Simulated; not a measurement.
# H₅N₂PSi: what the fields show

```yaml
atoms:
  - { symbol: N, position_ang: [-1.2042, 0.9866, 0.0672] }
  - { symbol: Si, position_ang: [0.3697, 0.6921, 0.7187] }
  - { symbol: N, position_ang: [1.4312, 2.0413, 0.7424] }
  - { symbol: P, position_ang: [2.4067, 0.8191, -0.2168] }
  - { symbol: H, position_ang: [-1.8680, 0.2104, 0.0038] }
  - { symbol: H, position_ang: [-1.3016, 1.6248, -0.7268] }
  - { symbol: H, position_ang: [0.2060, -0.2499, 1.8729] }
  - { symbol: H, position_ang: [1.8732, 2.6352, 1.4479] }
  - { symbol: H, position_ang: [2.0118, 1.2605, -1.5469] }
```

Theory: RKS PBE/def2-SVP.

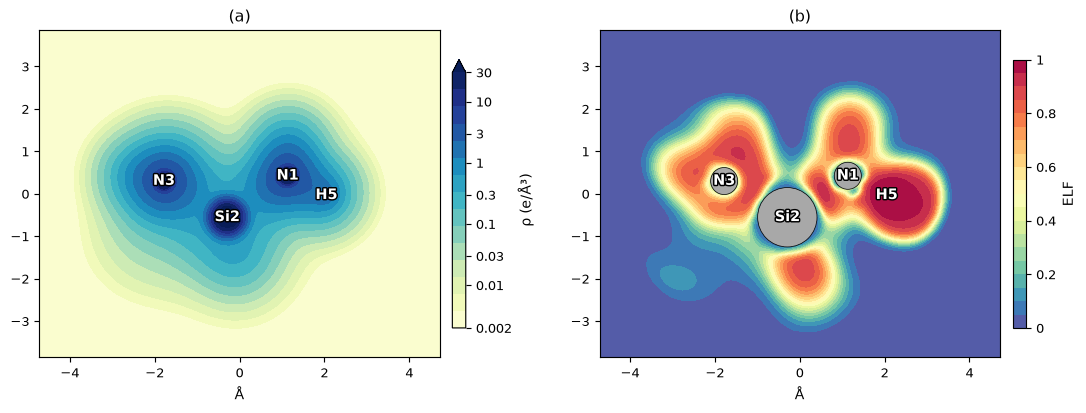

Figure 1. (a) electron density; (b) electron localisation function on the plane of atoms Si2, N1 and H5. Grey discs cover the atomic cores in the ELF map.

What do the fields say about this system?

Answer. The section cuts through N, Si and H sites.
Si–N (1.72 Å): the density is about 1.1 e/Å³ at the midpoint; the ELF peaks at about 0.85 between the atoms (a polar covalent bond).
N–H (1.02 Å): ρ at the midpoint is about 2.7 e/Å³; the ELF climbs to about 1 towards the hydrogen, as it does in any bond to H: a covalent bond by its length.
The ELF also peaks beside N3, away from the bonds: lone-pair regions.

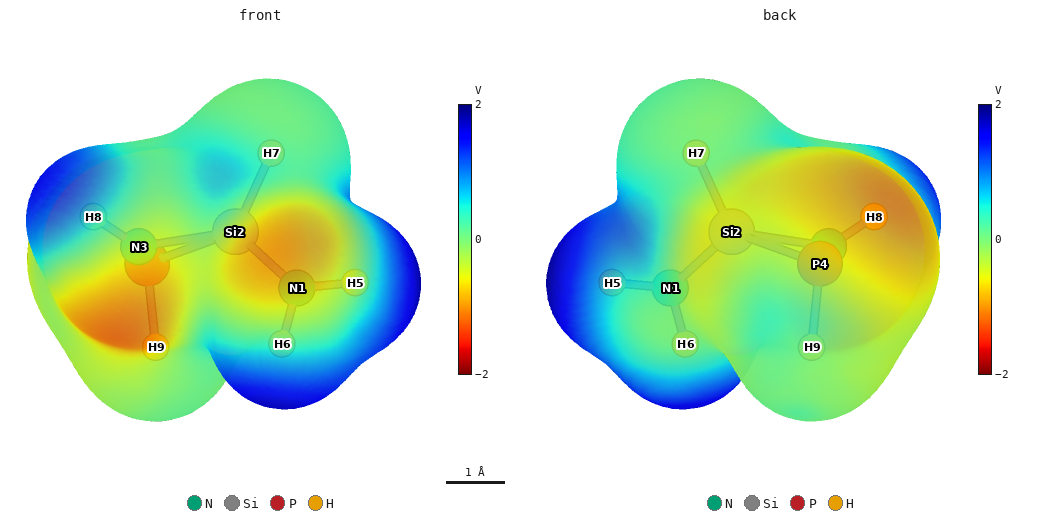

Figure 2. The electrostatic potential painted on the density surface at 0.002 e/bohr³, seen from the front and from behind; red is negative and blue positive.

Where is the surface potential most negative and most positive?

Answer. The most negative region (about −1.2 V) lies over N3, the most positive (about +1.8 V) over H5. N3 is a likely acceptor of a hydrogen bond.

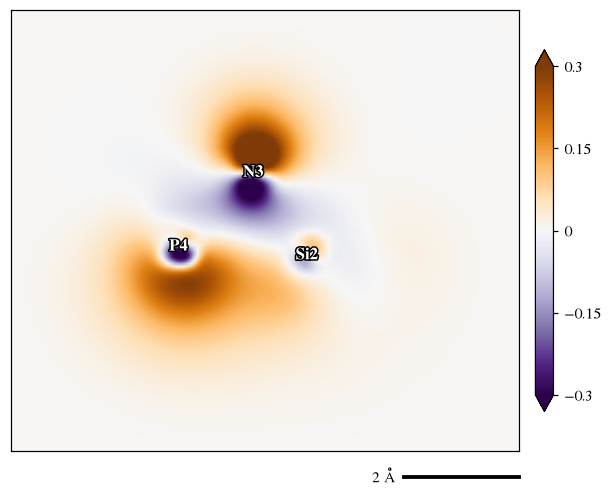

Figure 3. The HOMO−1 on the plane of atoms Si2, P4 and N3 (values in Å⁻³ᐟ²; the overall sign is arbitrary).

Where does this orbital lie, and at what energy?

Answer. By Hirshfeld shares it lies mainly on N3 (about 45 %), P4 (about 25 %) and H9 (about 10 %). Its energy is −5.30 eV.

The PBE/def2-SVP relaxation behind this (9 atoms in its input) took 25 s on one thread of Intel Xeon Platinum 8488C (Sapphire Rapids), with a peak memory of 0.14 GiB. The command was `dft run input.yaml --threads 1 --pin off --max-ram 2048MiB --backend cpu --events-out ev --progress --plain --runs-dir out`. The host was shared, and the program was a development build.
